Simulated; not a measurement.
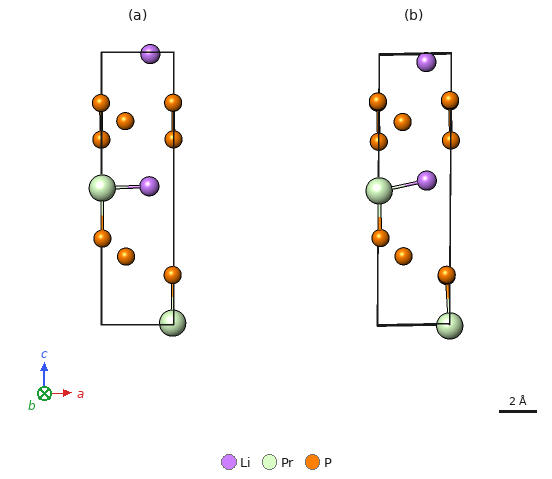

The structure of solid LiPrP$_{3}$ (a generated structure, set up in P1) (coarse preliminary run) before (left) and after (right) a relaxation, at one scale.

The picture is a ball-and-stick view of the cell of the calculation, seen along the b axis.

Method: DFT PBE, scalar-relativistic, plane waves, PAW; 4f electrons in the core of a trivalent norm-conserving potential.

Input
```yaml
crystal:
  lattice:
    - [4.5493546524, 0.0285001001, 0.0417082284]
    - [-2.2499955154, 3.9068544732, -0.0693818948]
    - [0.1404582253, -0.1887057924, 14.9408002511]
  atoms:
    - { symbol: Li, position: [0.6769665395, 0.3308702395, -0.0066565782] }
    - { symbol: Li, position: [0.6635742843, 0.3358753701, 0.5080383533] }
    - { symbol: Pr, position: [0.9859985582, -0.0193828039, 0.0057430558] }
    - { symbol: Pr, position: [1.0113879655, 0.0174750818, 0.5020095128] }
    - { symbol: P, position: [0.3409599864, 0.6617161413, 0.2504240112] }
    - { symbol: P, position: [0.3304470949, 0.6809882558, 0.7474824683] }
    - { symbol: P, position: [0.0129152406, 0.0112001796, 0.3167691509] }
    - { symbol: P, position: [-0.0071038993, -0.0049939511, 0.8141414927] }
    - { symbol: P, position: [-0.0136547782, -0.001041349, 0.1820489749] }
    - { symbol: P, position: [-0.001490992, -0.0127071642, 0.6799995584] }
basis:
  ecutwfc: 660
kpoints:
  mp_grid: { grid: [6, 6, 2] }
hamiltonian:
  xc: pbe
  pseudopotentials:
    kind: paw
    paw: { Pr: "pseudopotentials/pbe/nc/lanthanide_3plus/Pr.nc.paw" }
scf:
  occupations: { method: gaussian, width: 0.2 }
  lower_state_search: "off"
output:
  forces: true
  stress: true
  eigenvalues: true
relax:
  adjacent_minimum: "off"
  f_tol: 0.025
  max_steps: 60
  cell: { stress_tol: 0.25 }
```

Run as
```bash
dft run input.yaml --threads 1 --pin off --max-ram 2560MiB --backend cpu --events-out ev --progress --plain --runs-dir out
```

### Describe what moved and what it gained.

The run was cut off at its time limit before the relaxation converged, so the last structure is only a point on the way. The largest move relative to the cell is that of Li1, 0.38 Å along [−1 −1 −1]. Largest moves by element: Li 0.38 Å, P 0.21 Å, Pr 0.16 Å. Cell: a unchanged at 4.550 Å, b 4.509 → 4.518 Å (+0.2 %), c 14.943 → 14.864 Å (−0.5 %), α 91.8° → 93.5°, β 88.9° → 87.4°, γ 119.6° → 119.7°. Volume −0.6 %. Near-neighbour distances that change, for instance: P5–P9 2.922 → 3.322 Å, P6–P8 2.892 → 3.219 Å, Pr3–P8 2.865 → 2.543 Å, Pr4–P7 2.767 → 2.590 Å. Bond angles that change, for instance: Li2–Pr4–P10 84.1° → 72.0°, Pr3–P9–P7 176.5° → 164.8°, Li2–Pr4–P7 92.8° → 104.6°. The space group stays P1 (No. 1). Over 2 geometry steps the energy falls by 143 meV per atom. The largest force component goes from 2.5 to 1.9 eV/Å. The pressure goes from 1.19 to 0.51 GPa. The run took 9.3 min on 1 thread of Intel(R) Xeon(R) Processor @ 2.50GHz (Skylake/Cascade Lake), with other jobs on the host, peak memory 0.96 GiB.
